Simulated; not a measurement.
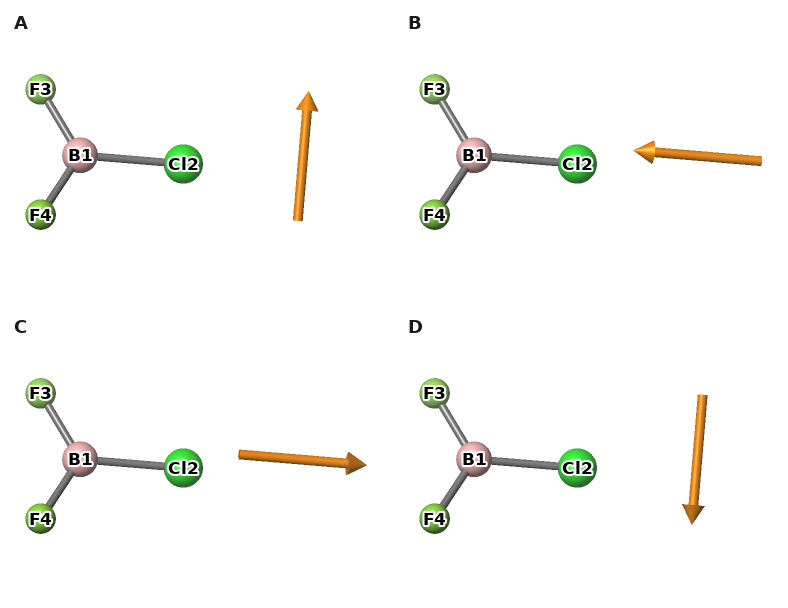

The same molecule four times, each with an arrow. The geometry was computed by an optimisation with PBE0-D4/def2-TZVP. Properties computed with RKS PBE0-D4/def2-TZVP.

**Which arrow points along the dipole moment, from the negative to the positive end?**

C. The dipole moment is 0.28 D; it points from the side of F3, F4 to the side of Cl2 (the outermost atoms at the two ends).

Run time: the PBE0-D4/def2-TZVP vibrational analysis behind this (4 atoms in its input) took 6.5 s of wall time on 4 threads of Arm Neoverse V1. The host was shared with other jobs. The program was a development build.
